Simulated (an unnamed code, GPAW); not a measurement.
# Geometry or basis: what sets the conductance of pentane-1,5-dithiol between two Pt chains, part 4 of 4

How well does pentane-1,5-dithiol between two Pt chains conduct once its atoms have relaxed, and how much do cheaper levels lose?

GPAW 26.7.0 and the unnamed code; unnamed-code plane waves; relaxation of the junction with the lead ends held (the session's first sound run).

So far, transmission at the Fermi level (one spin): step 4 (GPAW, dzp, PBE, GPAW) 0.00524; step 5 (basis szp(dzp), PBE, GPAW) 0.00275; step 6 (basis sz(dzp), PBE, GPAW) 0.00212; step 7 (revPBE) 0.00520; step 8 (without the relaxation: geometry = "as built", PBE, GPAW) 0.0146.

### Step 11. Smearing 0.05: width = 0.05

Smearing helps the SCF of a metal converge, but it blurs occupations at band edges near the Fermi level.

This step: GPAW LCAO, PAW setups; Landauer transmission from Green's functions with principal layers (ASE), zero bias (GPAW 26.7.0).

run.py reads:

```python
import json
import numpy as np
from ase import Atoms
from ase.transport.calculators import TransportCalculator
from gpaw import GPAW, FermiDirac
from gpaw.lcao.tools import get_lcao_hamiltonian
from scipy.linalg import eigh

# The junction with lead layers at both ends, along the third cell vector
device = Atoms(
    ['Pt', 'Pt', 'Pt', 'Pt', 'Pt', 'Pt', 'Pt', 'Pt', 'S', 'H', 'H', 'C', 'C', 'H', 'H', 'H', 'C', 'H', 'H', 'H', 'C', 'C', 'H', 'H', 'S', 'Pt', 'Pt', 'Pt', 'Pt', 'Pt', 'Pt', 'Pt', 'Pt'],
    positions=[
        [5.98873, 6.21581, 1.20000],
        [5.98873, 6.21581, 3.60000],
        [5.98873, 6.21581, 6.00000],
        [5.98873, 6.21581, 8.40000],
        [5.98873, 6.21581, 10.80000],
        [5.98873, 6.21581, 13.20000],
        [7.50200, 5.03428, 14.59776],
        [6.86951, 3.76257, 16.51141],
        [7.96594, 3.11164, 18.22776],
        [6.79313, 4.86589, 19.45762],
        [8.54213, 4.83604, 19.80570],
        [7.64559, 4.21307, 19.67374],
        [7.39210, 3.33591, 20.90341],
        [6.47903, 2.74348, 20.73734],
        [8.21498, 2.61134, 21.01632],
        [6.46568, 4.91275, 22.07091],
        [7.24995, 4.14849, 22.19793],
        [8.18660, 4.69330, 22.39993],
        [7.67352, 2.47351, 23.51078],
        [5.95853, 2.71992, 23.18064],
        [6.90107, 3.24997, 23.39195],
        [6.75990, 4.02864, 24.70211],
        [7.71300, 4.48463, 25.00512],
        [6.00432, 4.81998, 24.62650],
        [6.26511, 2.84069, 26.02527],
        [5.55318, 3.89388, 27.74489],
        [6.64862, 4.46124, 29.78594],
        [5.98873, 6.21581, 31.24103],
        [5.98873, 6.21581, 33.64103],
        [5.98873, 6.21581, 36.04103],
        [5.98873, 6.21581, 38.44103],
        [5.98873, 6.21581, 40.84103],
        [5.98873, 6.21581, 43.24103]],
    cell=[[11.97745, 0.0, 0.0], [0.0, 12.43161, 0.0], [0.0, 0.0, 44.44103]],
    pbc=True)

# One principal layer of the lead: the first 5 atoms of the device
lead = Atoms(
    ['Pt', 'Pt', 'Pt', 'Pt', 'Pt'],
    positions=[
        [5.98873, 6.21581, 1.20000],
        [5.98873, 6.21581, 3.60000],
        [5.98873, 6.21581, 6.00000],
        [5.98873, 6.21581, 8.40000],
        [5.98873, 6.21581, 10.80000]],
    cell=[[11.97745, 0.0, 0.0], [0.0, 12.43161, 0.0], [0.0, 0.0, 12.0]],
    pbc=True)

settings = dict(mode='lcao', basis='dzp', xc='PBE', h=0.2,
                occupations=FermiDirac(0.05), maxiter=250,
                mixer=dict(beta=0.1, nmaxold=8, weight=100.0),
                convergence=dict(density=0.0001))
energies = np.arange(-2, 2 + 1e-9, 0.025)
eta = 0.0001
n1, n2 = 1, 1
# k and -k transmit alike, so half of the mesh across the current serves
mesh = [(i, j) for i in range(n1) for j in range(n2) if (i, j) <= (-i % n1, -j % n2)]
weights = np.array([1 if (i, j) == (-i % n1, -j % n2) else 2 for i, j in mesh]) / (n1 * n2)

# [... helper functions left out ...]
fermi_lead = ground_state(lead, (1, 1, 10), 'lead.txt')
fermi_device = ground_state(device, (1, 1, 2), 'device.txt')
# [... loop over the mesh left out, but for ...]
        # Shift the lead onto the potential of the device's first layer
        shift = ((H[:, 0, 0] - H0[:, 0, 0]) / S0[0, 0]).real.mean()
# [...]
kT = 8.617333e-5 * 300
bias = [0.1, 0.2, 0.5, 1.0, 1.5, 2.0]
# [... integrals and printing left out ...]
```

Launch:

```sh
OMP_NUM_THREADS=1 OPENBLAS_NUM_THREADS=1 python run.py
```

Log:

```text
basis functions: device 573, principal layer 135
Fermi level: lead -5.1573 eV, device -4.7145 eV; lead shifted by -0.0299 eV
largest coupling past the next layer 8.09e-06 eV, largest misfit of the first layer 0.209 eV
  E-E_F (eV)   T (one spin)  [channel counts left out]
    -2.000    1.5821e-02
    -1.975    1.7153e-02
    -1.950    1.8713e-02
    -1.925    2.0742e-02
    -1.900    2.3542e-02
    -1.875    2.7503e-02
    -1.850    3.3083e-02
    -1.825    4.0696e-02
    -1.800    5.0437e-02
    -1.775    6.2295e-02
    -1.750    7.9602e-02
    -1.725    1.2709e-01
    -1.700    4.2351e-01
    -1.675    1.3420e-01
    -1.650    5.7662e-03
    -1.625    1.0038e-03
[...]
1.825    1.1249e-03
     1.850    1.0501e-03
     1.875    9.8372e-04
     1.900    9.2481e-04
     1.925    8.7243e-04
     1.950    8.2584e-04
     1.975    7.8437e-04
     2.000    7.4745e-04
conductance at 300 K: 0.0074351 G0 a cell; thermopower 28.68 uV/K
current from the zero-bias T(E) at 0.1 V: 0.057662 uA
current from the zero-bias T(E) at 0.2 V: 0.1131 uA
current from the zero-bias T(E) at 0.5 V: 0.24922 uA
current from the zero-bias T(E) at 1.0 V: 0.73245 uA
current from the zero-bias T(E) at 1.5 V: 1.1044 uA
current from the zero-bias T(E) at 2.0 V: 1.5234 uA
```

This step gave:

```yaml
conductance: 0.007435 G₀
thermopower: 28.68 μV/K
largest_misfit_of_the_first_principal_layer: 0.2094 eV
shift_that_aligns_the_lead: -0.02985 eV
transmission_at_the_fermi_level_one_spin: 0.007177
```

One spin. Transmission, zone mean against energy, zero at the Fermi level:

```csv
energy (eV),"transmission, zone mean"
-2.0000,0.0158
-1.7500,0.0796
-1.7000,0.424
-1.5000,0.00336
-1.2500,0.0266
-1.1000,0.165
-1.0000,0.0401
-0.7500,0.0109
-0.5000,0.0310
-0.2500,0.00725
0.0000,0.00718
0.2500,0.00614
0.5000,0.00345
0.7500,0.00134
1.0000,0.00776
1.2500,0.0106
1.5000,0.00380
1.7500,0.00141
2.0000,7.5e-4
```

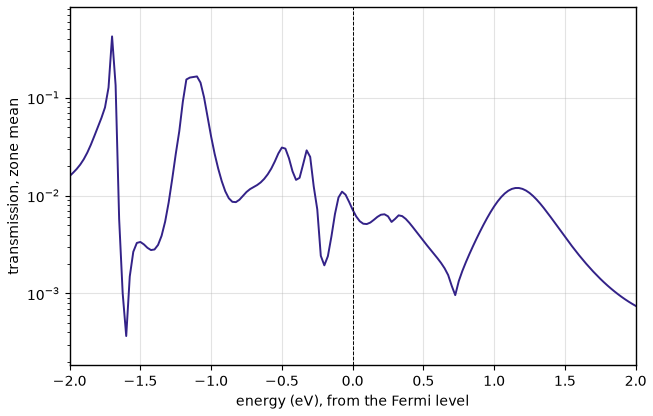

Transmission, zone mean against energy.

Not self-consistent under bias; the bias window is split evenly. The current through one cell, from the zero-bias transmission by bias:

```csv
bias (V),"current through one cell, from the zero-bias transmission (μA)"
0.100,0.0577
0.200,0.113
0.500,0.249
1.000,0.732
1.500,1.10
2.000,1.52
```

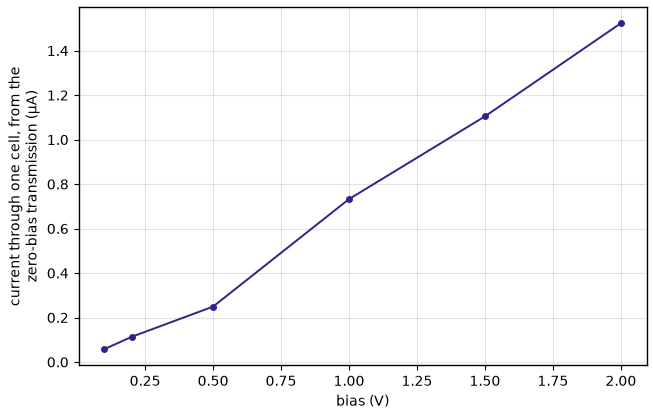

Current through one cell, from the zero-bias transmission, plotted against bias.

The transmission of the three most open eigenchannels by energy, zero at the Fermi level:

```csv
energy (eV),channel 1,channel 2,channel 3
-2.000,0.0158,8.6e-6,3.1e-9
-1.500,0.00335,1.1e-5,2.7e-7
-1.000,0.0401,2.5e-5,7.6e-6
-0.500,0.0309,7.5e-5,3.1e-6
0.000,0.00712,5.9e-5,2.3e-7
0.500,0.00345,1.7e-7,0
1.000,0.00776,0,0
1.500,0.00380,0,0
2.000,7.5e-4,0,0
```

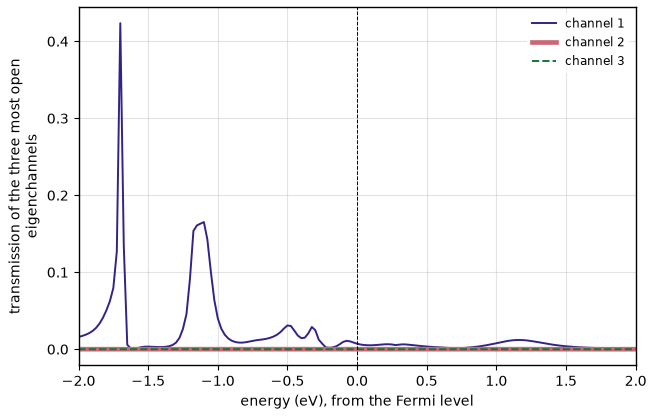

Transmission of the three most open eigenchannels, plotted against energy.

The conductance, 0.00744 G₀, lies 33 % above that of the dzp run.

### Step 12. What came out

| Property | Result |
| --- | --- |
| conductance | 0.00559 G₀ |
| transmission at the Fermi level, mean of the spins | 0.00524 |
| thermopower | 19.3 μV/K |

In the dzp basis the junction conducts 0.00559 G₀ at 300 K, with T = 0.00524 a spin at the Fermi level; no smaller basis tried comes within 10 % of that conductance. Relaxation moved atoms by up to 3.0 Å and took the conductance from 0.0223 to 0.00559 G₀, as a ratio a larger change than the step from dzp to the minimal basis. The junction is in the tunnelling regime at the Fermi level. The positive thermopower says that the thermally weighted transmission is larger below the Fermi level, as for hole-like transport. Measured against the first run (dzp), the nearest curve is that of dzp-revPBE (r.m.s. 0.012) and the farthest that of asbuilt (0.24). Moves of this size go well beyond a change of bond lengths: the free chain atoms or the scatterer took up a new arrangement, and the name in the title describes the start. A change of numerical settings alone (smearing 0.05) gives 0.00744 G₀, so the conductance is not converged in them and the ranking of the bases holds for these settings only. The leads kept an estimated spacing and the cell its length, so the junction may be under some tension or compression. The run had no spin polarisation, so a magnetic state, which chains and small molecules with open shells often have, wasn't tested. Spin-orbit coupling is left out, which matters for the heavy atoms here. Semilocal functionals put molecular levels too near the Fermi level, so such conductances usually come out too high, and chain electrodes have a sharper density of states than real ones. Energies count from the junction cell's Fermi level; in the run with T = 0.00524 there, the aligned lead's own level lies at -0.018 eV, where T interpolates to 0.00567; the finite cell leaves the answer open by at least that much. An evenly spaced straight chain is an idealisation: free chains tend to dimerise, zigzag or, where a band edge lies near the Fermi level, turn magnetic. The currents use the zero-bias T(E) throughout, which holds only while the bias is small against the distance to the nearest feature.

[Logs are printed without paths, hosts, clocks, repeated set-up lines and the standing remarks that a program may print on its own settings, such as how far it seeks lower states.]

[Hosts, paths, dates, database ids (printed as entryN), source tags and the programs' standing remarks are cut or masked in the printed files.]
